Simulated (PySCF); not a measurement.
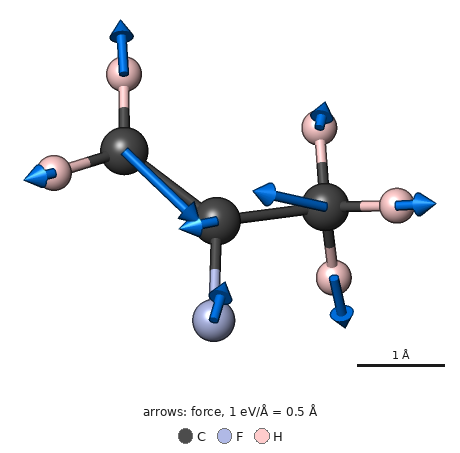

Starting geometry of C3H5F with the computed forces as blue arrows. The picture is a ball-and-stick view, seen at a tilt.

The start comes from GFN2-xTB. Its atoms were then displaced at random by about 0.01 Å.

Method: PBE0-D3(BJ)/def2-SVP geometry optimisation, gas phase in PySCF. 

Q: What follows when this structure is relaxed?

A: It isn't relaxed: the largest force vector, on a C atom, is 2.49 eV/Å. The final displacements follow the starting forces only in part (cosine between the two patterns 0.66). Over 6 geometry steps the energy falls by 13.5 kJ/mol. An H atom moves most after the best rigid fit: 0.044 Å. By element the largest moves are H 0.044 Å, F 0.039 Å, C 0.032 Å. Near-neighbour distances that change, for instance: C–H 1.059 → 1.102 Å, C–F 1.369 → 1.341 Å, C–H 1.076 → 1.097 Å, C–C 1.349 → 1.330 Å. Among the angles between lasting bonds that change: C–C–H 108.3° → 111.2°, H–C–H 111.0° → 108.9°, H–C–H 109.2° → 107.1°. The run took 6.3 s on 1 thread of AMD EPYC 9R45 96-Core Processor (shared host).
